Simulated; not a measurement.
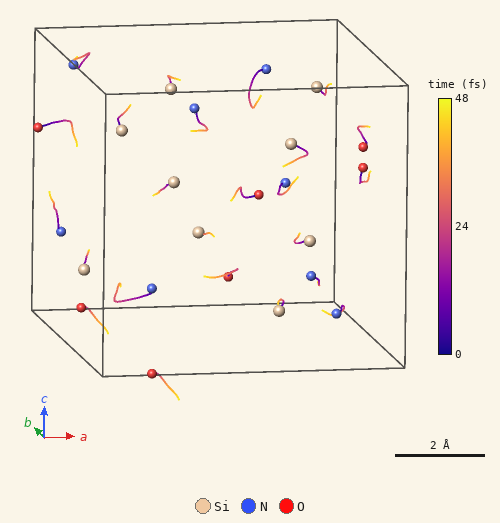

First-principles dynamics of an amorphous cell of composition Si₉N₈O₆ (23 atoms in the cell), 48 fs long. Lines trace each atom's path, coloured by time; spheres stand at the starting positions. Seen slightly off an axis in the simulation cell.

The calculation used DFT PBE, scalar-relativistic, plane waves, PAW. Set-up: plane-wave cutoff 320 eV; k-point mesh 1 × 1 × 1; Fermi-Dirac smearing 0.328 eV; volume 1.05 times that of the reference cell; set temperature 3800 K; time step 2 fs.

**What do the traces tell about the motion?**

In the second half of the run the atoms are, in the root-mean-square, this far from where they began (common drift taken out): N 0.77 Å, O 0.61 Å, Si 0.43 Å. The heavy atoms stay within a fraction of a molecule's size of their starting places; so short a run doesn't tell a liquid from a solid. Bond changes: one N–N bond forms at about 18 fs; 2 N–O bonds form between 22 fs and 44 fs; one O–Si bond forms at about 26 fs; one N–Si bond forms at about 48 fs. The mean temperature in the second half is 4751 K (standard deviation 461 K). The potential energy still changes at the end, so equilibrium isn't shown. The potential energy in the second half lies on average 471 meV per atom below the first frame. The mean pressure there is 2.6 GPa.

Limits of the set-up: the cutoff lies below the recommended one; the periodic images lie only 6.6 Å apart, so the values are limited by the cell's size.

The run took 17 s on 2 threads of Arm Neoverse V2 (shared host), peak memory 0.34 GiB.
